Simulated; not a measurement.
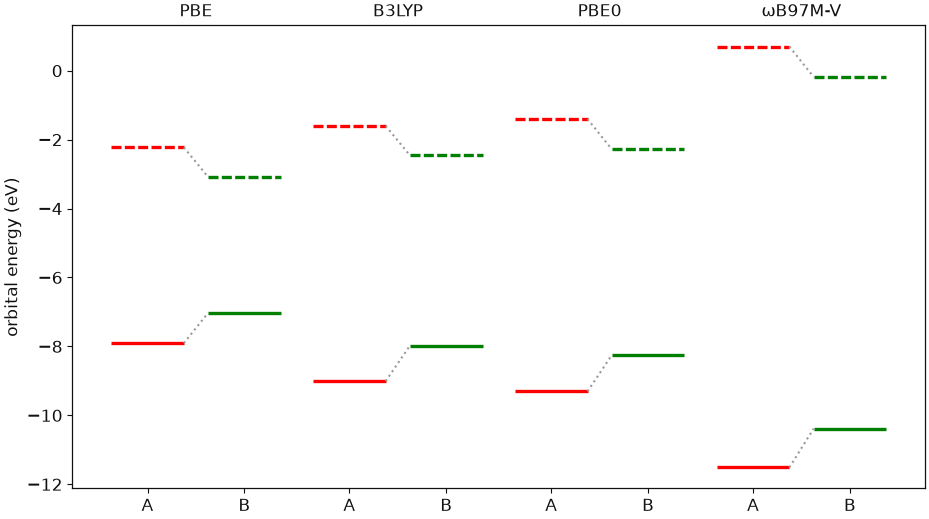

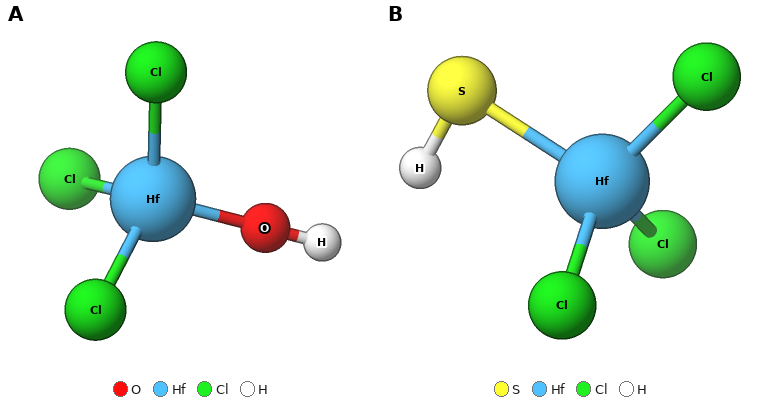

One change: A, HfHOCl₃ (SMILES [OH][Hf]([Cl])([Cl])[Cl]), becomes B, HfHSCl₃ (SMILES [SH][Hf]([Cl])([Cl])[Cl]). OH on Hf is replaced by SH. HOMO (solid) and LUMO (dashed) computed in def2-TZVPP at PBE0-D4/def2-TZVP geometries, both minima by their frequencies, gas phase. Empty levels above zero depend strongly on the basis.

Q: What does the change do to HOMO and LUMO?

A: PBE: the HOMO rises by 0.88 eV, the LUMO falls by 0.86 eV, and the separation goes from 5.68 to 3.94 eV. B3LYP: the HOMO rises by 1.03 eV, the LUMO falls by 0.85 eV, and the separation goes from 7.40 to 5.52 eV. PBE0: the HOMO rises by 1.05 eV, the LUMO falls by 0.88 eV, and the separation goes from 7.90 to 5.97 eV. ωB97M-V: the HOMO rises by 1.13 eV, the LUMO falls by 0.88 eV, and the separation goes from 12.21 to 10.20 eV.

Q: Do the functionals agree on the effect?

A: They agree on the direction for both levels; the HOMO shift lies between 0.88 and 1.13 eV and the LUMO shift between −0.88 and −0.85 eV, while the separations themselves differ by up to 6.5 eV between functionals.

Caveats: core potentials past krypton; spin-orbit coupling is left out, and with Hf it can shift these values.
